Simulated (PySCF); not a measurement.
# C₃H₁₀SSi: core binding energies at several levels of theory, part 2 of 4

PySCF 2.14.0. Atoms count from 0. Earlier steps stand in the parts before.

### Step 4. X-ray photoelectron lines: PBE0, X2C

The job: settings as JSON, then the geometry in Å.

```
{"job": {"kind": "xps", "xc": "PBE0"}, "charge": 0, "multiplicity": 1}
C     -2.721425    -0.125899    -0.026308
S     -1.777315    -1.177046     1.094400
C     -0.128670    -1.074298     0.339008
C      0.554650     0.281064     0.455471
Si     2.297461     0.310073    -0.273666
H     -2.382306     0.920724    -0.001410
H     -3.765399    -0.156245     0.315888
H     -2.681761    -0.502713    -1.060039
H      0.452570    -1.850891     0.862345
H     -0.204306    -1.397730    -0.713123
H     -0.034350     1.059552    -0.059509
H      0.605450     0.584741     1.514621
H      2.253831    -0.019783    -1.732919
H      2.912014     1.662699    -0.107291
H      3.164796    -0.701139     0.407697
```

With the program's defaults for keys left out, this is: delta-SCF UKS PBE0, pcX-2 on the ionised atom, pcseg-1 elsewhere, spin-free X2C.

The program printed:

```text
ground state, core basis on atom 0 (C), 159 functions
  cycle   1  E = -809.10948779  |g| = 2.77e-01
  cycle   2  E = -809.11104940  |g| = 2.78e-01
  cycle   3  E = -809.13188823  |g| = 3.78e-02
  cycle   4  E = -809.13222220  |g| = 1.52e-02
  cycle   5  E = -809.13228935  |g| = 3.95e-03
  cycle   6  E = -809.13229431  |g| = 9.40e-04
  cycle   7  E = -809.13229519  |g| = 3.09e-04
  E(ground) = -809.13192147 Eh
hole in C 1s of atom 0
  cycle   1  E = -797.88525609  |g| = 1.51e+00
  cycle   2  E = -797.38789224  |g| = 1.69e+00
  cycle   3  E = -798.40832670  |g| = 2.92e-01
  cycle   4  E = -798.44281159  |g| = 9.51e-02
  cycle   5  E = -798.44756868  |g| = 2.96e-02
  cycle   6  E = -798.44801002  |g| = 6.99e-03
  cycle   7  E = -798.44804499  |g| = 2.12e-03
  cycle   8  E = -798.44805037  |g| = 1.13e-03
  cycle   9  E = -798.44805122  |g| = 4.43e-04
  E(ion) = -798.44764679 Eh   <S^2> = 0.7655   hole on atom = 1.000   binding energy = 290.734 eV
ground state, core basis on atom 1 (S), 170 functions
  cycle   1  E = -809.26976261  |g| = 2.78e-01
  cycle   2  E = -809.26984406  |g| = 3.48e-02
  cycle   3  E = -809.26983591  |g| = 2.67e-02
  cycle   4  E = -809.26997061  |g| = 5.59e-03
  cycle   5  E = -809.26997971  |g| = 1.03e-03
  cycle   6  E = -809.26998006  |g| = 1.16e-04
  E(ground) = -809.26981526 Eh
hole in S 1s of atom 1
  cycle   1  E = -717.14632468  |g| = 5.13e+00
  cycle   2  E = -717.45722651  |g| = 2.12e+00
  cycle   3  E = -718.00914704  |g| = 8.23e-01
  cycle   4  E = -718.32127805  |g| = 2.39e-01
  cycle   5  E = -718.34865986  |g| = 8.10e-02
  cycle   6  E = -718.35204638  |g| = 1.15e-02
  cycle   7  E = -718.35210785  |g| = 3.30e-03
  cycle   8  E = -718.35211312  |g| = 1.03e-03
  cycle   9  E = -718.35211400  |g| = 2.82e-04
  E(ion) = -718.35183379 Eh   <S^2> = 0.7517   hole on atom = 1.000   binding energy = 2474.004 eV
hole in S 2p of atom 1
  cycle   1  E = -802.63854798  |g| = 1.52e+00
  cycle   2  E = -802.59520660  |g| = 1.21e+00
  cycle   3  E = -803.03795191  |g| = 2.36e-01
  cycle   4  E = -803.06630027  |g| = 8.93e-02
  cycle   5  E = -803.07005060  |g| = 3.08e-02
  cycle   6  E = -803.07055462  |g| = 2.35e-03
  cycle   7  E = -803.07055659  |g| = 7.92e-04
  cycle   8  E = -803.07055694  |g| = 3.74e-04
  E(ion) = -803.07027220 Eh   <S^2> = 0.7520   hole on atom = 1.001   binding energy = 168.698 eV
  2p3/2 = 168.426 eV   2p1/2 = 169.657 eV
ground state, core basis on atom 2 (C), 159 functions
  cycle   1  E = -809.13301231  |g| = 5.85e-02
  cycle   2  E = -809.13298062  |g| = 1.92e-02
  cycle   3  E = -809.13296120  |g| = 2.08e-02
  cycle   4  E = -809.13307732  |g| = 9.57e-04
  cycle   5  E = -809.13307556  |g| = 1.54e-04
  E(ground) = -809.13271421 Eh
hole in C 1s of atom 2
  cycle   1  E = -797.87392731  |g| = 1.52e+00
  cycle   2  E = -797.17790320  |g| = 1.84e+00
  cycle   3  E = -798.39891220  |g| = 3.17e-01
  cycle   4  E = -798.44067837  |g| = 9.81e-02
  cycle   5  E = -798.44572047  |g| = 2.78e-02
  cycle   6  E = -798.44611738  |g| = 6.28e-03
  cycle   7  E = -798.44614473  |g| = 2.12e-03
  cycle   8  E = -798.44615061  |g| = 1.03e-03
  cycle   9  E = -798.44615214  |g| = 4.08e-04
  E(ion) = -798.44581194 Eh   <S^2> = 0.7668   hole on atom = 1.000   binding energy = 290.805 eV
ground state, core basis on atom 3 (C), 159 functions
  cycle   1  E = -809.13260562  |g| = 5.87e-02
  cycle   2  E = -809.13258763  |g| = 1.77e-02
  cycle   3  E = -809.13259637  |g| = 1.67e-02
  cycle   4  E = -809.13266477  |g| = 7.99e-04
  cycle   5  E = -809.13266571  |g| = 1.86e-04
  E(ground) = -809.13231747 Eh
hole in C 1s of atom 3
  cycle   1  E = -797.90741876  |g| = 1.52e+00
  cycle   2  E = -797.32577377  |g| = 1.75e+00
  cycle   3  E = -798.43693343  |g| = 2.96e-01
  cycle   4  E = -798.47020554  |g| = 1.25e-01
  cycle   5  E = -798.47858533  |g| = 3.28e-02
  cycle   6  E = -798.47909550  |g| = 6.41e-03
  cycle   7  E = -798.47912167  |g| = 2.12e-03
  cycle   8  E = -798.47912562  |g| = 1.00e-03
  cycle   9  E = -798.47912759  |g| = 5.05e-04
  cycle  10  E = -798.47912713  |g| = 1.05e-04
  E(ion) = -798.47879910 Eh   <S^2> = 0.7637   hole on atom = 1.000   binding energy = 289.897 eV
ground state, core basis on atom 4 (Si), 170 functions
  cycle   1  E = -809.19728087  |g| = 2.08e-01
  cycle   2  E = -809.19732191  |g| = 2.87e-02
  cycle   3  E = -809.19729505  |g| = 2.52e-02
  cycle   4  E = -809.19742840  |g| = 5.43e-03
  cycle   5  E = -809.19743646  |g| = 5.54e-04
  cycle   6  E = -809.19743617  |g| = 1.14e-04
  E(ground) = -809.19733240 Eh
hole in Si 1s of atom 4
  cycle   1  E = -740.34514212  |g| = 4.38e+00
  cycle   2  E = -739.93983973  |g| = 2.17e+00
  cycle   3  E = -740.69529198  |g| = 1.03e+00
  cycle   4  E = -741.40560395  |g| = 1.72e-01
  cycle   5  E = -741.41726610  |g| = 1.10e-01
  cycle   6  E = -741.42353210  |g| = 2.81e-02
  cycle   7  E = -741.42393902  |g| = 6.05e-03
  cycle   8  E = -741.42395972  |g| = 2.35e-03
  cycle   9  E = -741.42396114  |g| = 6.28e-04
  cycle  10  E = -741.42396232  |g| = 2.07e-04
  E(ion) = -741.42386079 Eh   <S^2> = 0.7520   hole on atom = 1.000   binding energy = 1844.210 eV
hole in Si 2p of atom 4
  cycle   1  E = -804.95524713  |g| = 1.22e+00
  cycle   2  E = -804.58135152  |g| = 1.19e+00
  cycle   3  E = -805.18806470  |g| = 3.65e-01
  cycle   4  E = -805.28096678  |g| = 6.28e-02
  cycle   5  E = -805.28274057  |g| = 3.91e-02
  cycle   6  E = -805.28352141  |g| = 1.29e-02
  cycle   7  E = -805.28361023  |g| = 2.32e-03
  cycle   8  E = -805.28361525  |g| = 8.71e-04
  cycle   9  E = -805.28361416  |g| = 4.15e-04
  E(ion) = -805.28354186 Eh   <S^2> = 0.7530   hole on atom = 1.002   binding energy = 106.500 eV
  2p3/2 = 106.301 eV   2p1/2 = 106.917 eV
```

Run time: 62 s. Hardware: 1 thread of Arm Neoverse V1, shared host; peak memory 0.76 GiB.

The holes in one table. −ε is the ground-state orbital energy:

| hole | stands for | environment | ΔSCF (eV; 2p as the shell's mean) | −ε (eV) | ⟨S²⟩ |
| --- | --- | --- | --- | --- | --- |
| C1s on C0 | C0 | methyl carbon bonded to S | 290.73 | 279.1 | 0.766 |
| S1s on S1 | S1 | sulfide sulfur | 2474.00 | 2429.5 | 0.752 |
| S2p on S1 | S1 | sulfide sulfur | 168.84 | 161.2 | 0.752 |
| C1s on C2 | C2 | sp3 CH2 bonded to S | 290.81 | 279.4 | 0.767 |
| C1s on C3 | C3 | sp3 CH2 bonded to Si | 289.90 | 278.5 | 0.764 |
| Si1s on Si4 | Si4 | silicon bonded to C, 3 H | 1844.21 | 1806.5 | 0.752 |
| Si2p on Si4 | Si4 | silicon bonded to C, 3 H | 106.51 | 99.5 | 0.753 |

With the spin-orbit splitting: S1 2p3/2 168.43, 2p1/2 169.66 eV; Si4 2p3/2 106.30, 2p1/2 106.92 eV. The table gives each 2p level as the mean over the whole 2p shell (two parts 2p3/2, one part 2p1/2), which differs a little from the single hole in the log.

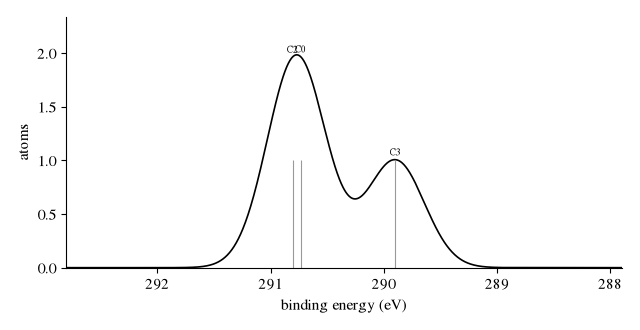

The C1s photoelectron lines, weighted by the number of atoms. Lines are broadened to a width of 0.60 eV (Gaussian).

### Step 5. X-ray photoelectron lines: PBE, X2C

The job, as its differences from that of step 4:

```diff
@@ -1,2 +1,2 @@
-{"job": {"kind": "xps", "xc": "PBE0"}, "charge": 0, "multiplicity": 1}
+{"job": {"kind": "xps", "xc": "PBE"}, "charge": 0, "multiplicity": 1}
 C     -2.721425    -0.125899    -0.026308
```

Level: delta-SCF UKS PBE, pcX-2 on the ionised atom, pcseg-1 elsewhere, spin-free X2C.

The program printed:

```text
ground state, core basis on atom 0 (C), 159 functions
  cycle   1  E = -808.99136663  |g| = 4.50e-01
  cycle   2  E = -808.90996320  |g| = 7.10e-01
  cycle   3  E = -809.04830228  |g| = 8.17e-02
  cycle   4  E = -809.05013627  |g| = 3.10e-02
  cycle   5  E = -809.05040149  |g| = 1.00e-02
  cycle   6  E = -809.05042839  |g| = 3.06e-03
  cycle   7  E = -809.05043215  |g| = 6.73e-04
  cycle   8  E = -809.05043125  |g| = 1.57e-04
  E(ground) = -809.04991954 Eh
hole in C 1s of atom 0
  cycle   1  E = -797.81683930  |g| = 1.52e+00
  cycle   2  E = -796.03242918  |g| = 2.30e+00
  cycle   3  E = -798.25940484  |g| = 4.46e-01
  cycle   4  E = -798.33484972  |g| = 2.73e-01
  cycle   5  E = -798.37435249  |g| = 1.09e-01
  cycle   6  E = -798.38035946  |g| = 2.51e-02
  cycle   7  E = -798.38068882  |g| = 4.67e-03
  cycle   8  E = -798.38069879  |g| = 2.03e-03
  cycle   9  E = -798.38070318  |g| = 5.52e-04
  cycle  10  E = -798.38070351  |g| = 2.01e-04
  E(ion) = -798.38015320 Eh   <S^2> = 0.7624   hole on atom = 1.000   binding energy = 290.339 eV
ground state, core basis on atom 1 (S), 170 functions
  cycle   1  E = -809.18895125  |g| = 3.55e-01
  cycle   2  E = -809.18896177  |g| = 5.27e-02
  cycle   3  E = -809.18873189  |g| = 5.08e-02
  cycle   4  E = -809.18922309  |g| = 1.31e-02
  cycle   5  E = -809.18926776  |g| = 3.54e-03
  cycle   6  E = -809.18927304  |g| = 4.34e-04
  E(ground) = -809.18900997 Eh
hole in S 1s of atom 1
  cycle   1  E = -717.10690954  |g| = 5.17e+00
  cycle   2  E = -714.26151310  |g| = 3.11e+00
  cycle   3  E = -694.40857926  |g| = 3.91e+00
  cycle   4  E = -718.20676719  |g| = 4.40e-01
  cycle   5  E = -718.18699796  |g| = 4.95e-01
  cycle   6  E = -718.31704620  |g| = 8.49e-02
  cycle   7  E = -718.32088787  |g| = 2.11e-02
  cycle   8  E = -718.32108819  |g| = 1.07e-02
  cycle   9  E = -718.32114725  |g| = 1.89e-03
  cycle  10  E = -718.32114798  |g| = 5.82e-04
  cycle  11  E = -718.32114847  |g| = 2.08e-04
  E(ion) = -718.32073959 Eh   <S^2> = 0.7512   hole on atom = 1.000   binding energy = 2472.652 eV
hole in S 2p of atom 1
  cycle   1  E = -802.57081686  |g| = 1.53e+00
  cycle   2  E = -800.04427253  |g| = 2.12e+00
  cycle   3  E = -802.55974401  |g| = 7.76e-01
  cycle   4  E = -802.99494657  |g| = 1.21e-01
  cycle   5  E = -802.99424840  |g| = 1.43e-01
  cycle   6  E = -803.00499362  |g| = 2.76e-02
  cycle   7  E = -803.00543857  |g| = 7.68e-03
  cycle   8  E = -803.00546573  |g| = 2.94e-03
  cycle   9  E = -803.00547096  |g| = 5.89e-04
  cycle  10  E = -803.00547126  |g| = 2.33e-04
  E(ion) = -803.00505391 Eh   <S^2> = 0.7512   hole on atom = 1.001   binding energy = 168.274 eV
  2p3/2 = 168.033 eV   2p1/2 = 169.281 eV
ground state, core basis on atom 2 (C), 159 functions
  cycle   1  E = -809.05084039  |g| = 7.27e-02
  cycle   2  E = -809.05067952  |g| = 2.99e-02
  cycle   3  E = -809.05043414  |g| = 4.23e-02
  cycle   4  E = -809.05091271  |g| = 2.28e-03
  cycle   5  E = -809.05091668  |g| = 5.46e-04
  cycle   6  E = -809.05091577  |g| = 1.22e-04
  E(ground) = -809.05042136 Eh
hole in C 1s of atom 2
  cycle   1  E = -797.80577339  |g| = 1.53e+00
  cycle   2  E = -796.26532520  |g| = 2.33e+00
  cycle   3  E = -798.28693479  |g| = 4.27e-01
  cycle   4  E = -798.34716617  |g| = 2.32e-01
  cycle   5  E = -798.37611377  |g| = 7.48e-02
  cycle   6  E = -798.37889916  |g| = 1.37e-02
  cycle   7  E = -798.37900634  |g| = 3.70e-03
  cycle   8  E = -798.37901473  |g| = 1.61e-03
  cycle   9  E = -798.37901454  |g| = 4.35e-04
  E(ion) = -798.37855409 Eh   <S^2> = 0.7631   hole on atom = 1.000   binding energy = 290.396 eV
ground state, core basis on atom 3 (C), 159 functions
  cycle   1  E = -809.05051119  |g| = 7.28e-02
  cycle   2  E = -809.05040194  |g| = 2.73e-02
  cycle   3  E = -809.05029964  |g| = 3.38e-02
  cycle   4  E = -809.05058136  |g| = 1.62e-03
  cycle   5  E = -809.05058205  |g| = 3.88e-04
  E(ground) = -809.05009300 Eh
hole in C 1s of atom 3
  cycle   1  E = -797.83716475  |g| = 1.53e+00
  cycle   2  E = -796.16596488  |g| = 2.37e+00
  cycle   3  E = -798.28260413  |g| = 4.75e-01
  cycle   4  E = -798.32486854  |g| = 3.90e-01
  cycle   5  E = -798.40735285  |g| = 8.21e-02
  cycle   6  E = -798.41018396  |g| = 2.35e-02
  cycle   7  E = -798.41049927  |g| = 6.52e-03
  cycle   8  E = -798.41052277  |g| = 2.77e-03
  cycle   9  E = -798.41052676  |g| = 4.35e-04
  E(ion) = -798.41007893 Eh   <S^2> = 0.7611   hole on atom = 1.000   binding energy = 289.530 eV
ground state, core basis on atom 4 (Si), 170 functions
  cycle   1  E = -809.11619741  |g| = 2.67e-01
  cycle   2  E = -809.11618757  |g| = 4.35e-02
  cycle   3  E = -809.11602145  |g| = 4.29e-02
  cycle   4  E = -809.11635828  |g| = 1.38e-02
  cycle   5  E = -809.11640889  |g| = 1.81e-03
  cycle   6  E = -809.11641073  |g| = 4.14e-04
  E(ground) = -809.11625452 Eh
hole in Si 1s of atom 4
  cycle   1  E = -740.29668056  |g| = 4.42e+00
  cycle   2  E = -737.27244467  |g| = 3.08e+00
  cycle   3  E = -726.59637574  |g| = 3.34e+00
  cycle   4  E = -741.24073643  |g| = 4.89e-01
  cycle   5  E = -741.22760135  |g| = 5.39e-01
  cycle   6  E = -741.37968853  |g| = 9.37e-02
  cycle   7  E = -741.38472722  |g| = 2.31e-02
  cycle   8  E = -741.38500733  |g| = 8.52e-03
  cycle   9  E = -741.38504497  |g| = 3.22e-03
  cycle  10  E = -741.38505197  |g| = 4.23e-04
  E(ion) = -741.38490196 Eh   <S^2> = 0.7515   hole on atom = 1.000   binding energy = 1843.064 eV
hole in Si 2p of atom 4
  cycle   1  E = -804.88280922  |g| = 1.23e+00
  cycle   2  E = -802.90070119  |g| = 1.83e+00
  cycle   3  E = -804.84817662  |g| = 7.07e-01
  cycle   4  E = -805.20376150  |g| = 1.15e-01
  cycle   5  E = -805.20574405  |g| = 1.24e-01
  cycle   6  E = -805.21382181  |g| = 3.91e-02
  cycle   7  E = -805.21467515  |g| = 7.56e-03
  cycle   8  E = -805.21470543  |g| = 3.54e-03
  cycle   9  E = -805.21471294  |g| = 7.39e-04
  cycle  10  E = -805.21471338  |g| = 1.71e-04
  E(ion) = -805.21459843 Eh   <S^2> = 0.7520   hole on atom = 1.002   binding energy = 106.169 eV
  2p3/2 = 105.968 eV   2p1/2 = 106.591 eV
```

Run time: 32 s. Hardware: 1 thread of Arm Neoverse V1, shared host; peak memory 0.63 GiB.

Binding energies by hole, beside the orbital energy of the ground state; the difference holds orbital relaxation and, for a density functional, its self-interaction error:

| hole | stands for | environment | ΔSCF (eV; 2p as the shell's mean) | −ε (eV) | ⟨S²⟩ |
| --- | --- | --- | --- | --- | --- |
| C1s on C0 | C0 | methyl carbon bonded to S | 290.34 | 269.8 | 0.762 |
| S1s on S1 | S1 | sulfide sulfur | 2472.65 | 2402.7 | 0.751 |
| S2p on S1 | S1 | sulfide sulfur | 168.45 | 154.5 | 0.751 |
| C1s on C2 | C2 | sp3 CH2 bonded to S | 290.40 | 270.1 | 0.763 |
| C1s on C3 | C3 | sp3 CH2 bonded to Si | 289.53 | 269.3 | 0.761 |
| Si1s on Si4 | Si4 | silicon bonded to C, 3 H | 1843.06 | 1783.4 | 0.751 |
| Si2p on Si4 | Si4 | silicon bonded to C, 3 H | 106.18 | 94.0 | 0.752 |

With the spin-orbit splitting: S1 2p3/2 168.03, 2p1/2 169.28 eV; Si4 2p3/2 105.97, 2p1/2 106.59 eV. The table gives each 2p level as the mean over the whole 2p shell (two parts 2p3/2, one part 2p1/2), which differs a little from the single hole in the log.

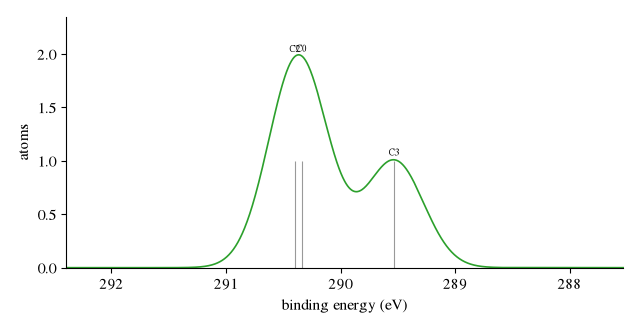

The C1s photoelectron lines, weighted by the number of atoms. Lines are broadened to a width of 0.60 eV (Gaussian).

### Step 6. X-ray photoelectron lines: HF, X2C

The job, as its differences from that of step 5:

```diff
@@ -1,2 +1,2 @@
-{"job": {"kind": "xps", "xc": "PBE"}, "charge": 0, "multiplicity": 1}
+{"job": {"kind": "xps", "xc": "HF"}, "charge": 0, "multiplicity": 1}
 C     -2.721425    -0.125899    -0.026308
```

With the program's defaults for keys left out, this is: delta-SCF UKS HF, pcX-2 on the ionised atom, pcseg-1 elsewhere, spin-free X2C.

The program printed:

```text
ground state, core basis on atom 0 (C), 159 functions
  cycle   1  E = -807.31085391  |g| = 4.16e-01
  cycle   2  E = -807.37283588  |g| = 1.84e-01
  cycle   3  E = -807.38205525  |g| = 5.39e-02
  cycle   4  E = -807.38336768  |g| = 8.72e-03
  cycle   5  E = -807.38340629  |g| = 3.20e-03
  cycle   6  E = -807.38341201  |g| = 9.93e-04
  cycle   7  E = -807.38341270  |g| = 2.69e-04
  E(ground) = -807.38341270 Eh
hole in C 1s of atom 0
  cycle   1  E = -796.12263169  |g| = 1.49e+00
  cycle   2  E = -796.45120740  |g| = 8.22e-01
  cycle   3  E = -796.67914703  |g| = 1.15e-01
  cycle   4  E = -796.68540758  |g| = 2.49e-02
  cycle   5  E = -796.68615879  |g| = 1.60e-02
  cycle   6  E = -796.68667838  |g| = 9.24e-03
  cycle   7  E = -796.68691673  |g| = 3.80e-03
  cycle   8  E = -796.68695940  |g| = 1.43e-03
  cycle   9  E = -796.68696508  |g| = 6.67e-04
  cycle  10  E = -796.68696632  |g| = 3.72e-04
  E(ion) = -796.68696632 Eh   <S^2> = 0.7980   hole on atom = 1.000   binding energy = 291.065 eV
ground state, core basis on atom 1 (S), 170 functions
  cycle   1  E = -807.52093563  |g| = 1.00e-01
  cycle   2  E = -807.52117500  |g| = 1.08e-02
  cycle   3  E = -807.52119106  |g| = 3.52e-03
  cycle   4  E = -807.52119409  |g| = 1.00e-03
  cycle   5  E = -807.52119463  |g| = 3.56e-04
  E(ground) = -807.52119463 Eh
hole in S 1s of atom 1
  cycle   1  E = -715.29053136  |g| = 5.05e+00
  cycle   2  E = -716.31791534  |g| = 1.15e+00
  cycle   3  E = -716.46556119  |g| = 1.44e-01
  cycle   4  E = -716.47222559  |g| = 3.25e-02
  cycle   5  E = -716.47271456  |g| = 6.79e-03
  cycle   6  E = -716.47276184  |g| = 3.16e-03
  cycle   7  E = -716.47277726  |g| = 1.56e-03
  cycle   8  E = -716.47278348  |g| = 7.85e-04
  cycle   9  E = -716.47278522  |g| = 3.75e-04
  E(ion) = -716.47278522 Eh   <S^2> = 0.7543   hole on atom = 1.000   binding energy = 2477.553 eV
hole in S 2p of atom 1
  cycle   1  E = -800.89721277  |g| = 1.49e+00
  cycle   2  E = -801.25597066  |g| = 5.54e-01
  cycle   3  E = -801.32134616  |g| = 4.16e-02
  cycle   4  E = -801.32255146  |g| = 1.87e-02
  cycle   5  E = -801.32284616  |g| = 8.31e-03
  cycle   6  E = -801.32297176  |g| = 4.68e-03
  cycle   7  E = -801.32302714  |g| = 2.25e-03
  cycle   8  E = -801.32304294  |g| = 8.17e-04
  cycle   9  E = -801.32304453  |g| = 3.20e-04
  E(ion) = -801.32304453 Eh   <S^2> = 0.7667   hole on atom = 1.001   binding energy = 168.660 eV
  2p3/2 = 168.244 eV   2p1/2 = 169.428 eV
ground state, core basis on atom 2 (C), 159 functions
  cycle   1  E = -807.38519662  |g| = 2.90e-02
  cycle   2  E = -807.38533239  |g| = 6.12e-03
  cycle   3  E = -807.38534374  |g| = 2.85e-03
  cycle   4  E = -807.38534643  |g| = 6.55e-04
  cycle   5  E = -807.38534673  |g| = 1.60e-04
  E(ground) = -807.38534673 Eh
hole in C 1s of atom 2
  cycle   1  E = -796.11333406  |g| = 1.50e+00
  cycle   2  E = -796.40732889  |g| = 8.89e-01
  cycle   3  E = -796.67867271  |g| = 1.29e-01
  cycle   4  E = -796.68655037  |g| = 2.61e-02
  cycle   5  E = -796.68738467  |g| = 1.62e-02
  cycle   6  E = -796.68796631  |g| = 9.49e-03
  cycle   7  E = -796.68824398  |g| = 3.99e-03
  cycle   8  E = -796.68829466  |g| = 1.54e-03
  cycle   9  E = -796.68830199  |g| = 7.59e-04
  cycle  10  E = -796.68830396  |g| = 3.67e-04
  E(ion) = -796.68830396 Eh   <S^2> = 0.8042   hole on atom = 1.000   binding energy = 291.081 eV
ground state, core basis on atom 3 (C), 159 functions
  cycle   1  E = -807.38482949  |g| = 2.69e-02
  cycle   2  E = -807.38491262  |g| = 5.03e-03
  cycle   3  E = -807.38491840  |g| = 2.17e-03
  cycle   4  E = -807.38491969  |g| = 3.15e-04
  E(ground) = -807.38491969 Eh
hole in C 1s of atom 3
  cycle   1  E = -796.15371573  |g| = 1.50e+00
  cycle   2  E = -796.49196343  |g| = 8.15e-01
  cycle   3  E = -796.71734606  |g| = 1.11e-01
  cycle   4  E = -796.72277746  |g| = 2.16e-02
  cycle   5  E = -796.72335994  |g| = 1.36e-02
  cycle   6  E = -796.72371599  |g| = 7.13e-03
  cycle   7  E = -796.72383843  |g| = 2.30e-03
  cycle   8  E = -796.72384919  |g| = 7.65e-04
  cycle   9  E = -796.72385017  |g| = 3.05e-04
  E(ion) = -796.72385017 Eh   <S^2> = 0.7864   hole on atom = 1.000   binding energy = 290.102 eV
ground state, core basis on atom 4 (Si), 170 functions
  cycle   1  E = -807.44985579  |g| = 7.26e-02
  cycle   2  E = -807.45004978  |g| = 8.57e-03
  cycle   3  E = -807.45006404  |g| = 3.49e-03
  cycle   4  E = -807.45006752  |g| = 7.96e-04
  cycle   5  E = -807.45006782  |g| = 1.98e-04
  E(ground) = -807.45006782 Eh
hole in Si 1s of atom 4
  cycle   1  E = -738.51155076  |g| = 4.32e+00
  cycle   2  E = -739.46513374  |g| = 1.00e+00
  cycle   3  E = -739.56109256  |g| = 7.95e-02
  cycle   4  E = -739.56286809  |g| = 1.64e-02
  cycle   5  E = -739.56303577  |g| = 5.81e-03
  cycle   6  E = -739.56307829  |g| = 2.84e-03
  cycle   7  E = -739.56309312  |g| = 1.62e-03
  cycle   8  E = -739.56310029  |g| = 7.76e-04
  cycle   9  E = -739.56310220  |g| = 2.91e-04
  E(ion) = -739.56310220 Eh   <S^2> = 0.7550   hole on atom = 1.000   binding energy = 1847.298 eV
hole in Si 2p of atom 4
  cycle   1  E = -803.22306805  |g| = 1.20e+00
  cycle   2  E = -803.51523242  |g| = 3.91e-01
  cycle   3  E = -803.54222402  |g| = 2.99e-02
  cycle   4  E = -803.54282225  |g| = 1.17e-02
  cycle   5  E = -803.54297276  |g| = 6.05e-03
  cycle   6  E = -803.54304482  |g| = 3.06e-03
  cycle   7  E = -803.54306652  |g| = 1.56e-03
  cycle   8  E = -803.54307305  |g| = 6.26e-04
  cycle   9  E = -803.54307401  |g| = 2.11e-04
  E(ion) = -803.54307401 Eh   <S^2> = 0.7612   hole on atom = 1.002   binding energy = 106.315 eV
  2p3/2 = 106.123 eV   2p1/2 = 106.717 eV
```

Wall time 38 s (1 thread of Arm Neoverse V1, shared host); peak memory 0.68 GiB.

Binding energies by hole, beside the orbital energy of the ground state; the difference holds orbital relaxation and, for a density functional, its self-interaction error:

| hole | stands for | environment | ΔSCF (eV; 2p as the shell's mean) | −ε (eV) | ⟨S²⟩ |
| --- | --- | --- | --- | --- | --- |
| C1s on C0 | C0 | methyl carbon bonded to S | 291.07 | 306.4 | 0.798 |
| S1s on S1 | S1 | sulfide sulfur | 2477.55 | 2509.7 | 0.754 |
| S2p on S1 | S1 | sulfide sulfur | 168.64 | 180.2 | 0.767 |
| C1s on C2 | C2 | sp3 CH2 bonded to S | 291.08 | 306.7 | 0.804 |
| C1s on C3 | C3 | sp3 CH2 bonded to Si | 290.10 | 305.6 | 0.786 |
| Si1s on Si4 | Si4 | silicon bonded to C, 3 H | 1847.30 | 1875.9 | 0.755 |
| Si2p on Si4 | Si4 | silicon bonded to C, 3 H | 106.32 | 115.0 | 0.761 |

With the spin-orbit splitting: S1 2p3/2 168.24, 2p1/2 169.43 eV; Si4 2p3/2 106.12, 2p1/2 106.72 eV. The table gives each 2p level as the mean over the whole 2p shell (two parts 2p3/2, one part 2p1/2), which differs a little from the single hole in the log.

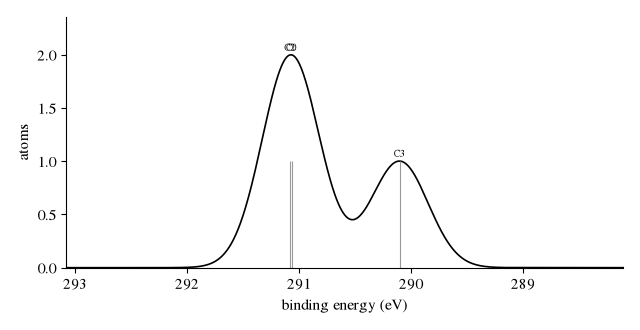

The C1s photoelectron lines, weighted by the number of atoms. Lines are broadened to a width of 0.60 eV (Gaussian).

(Continued in part 3 of 4.)
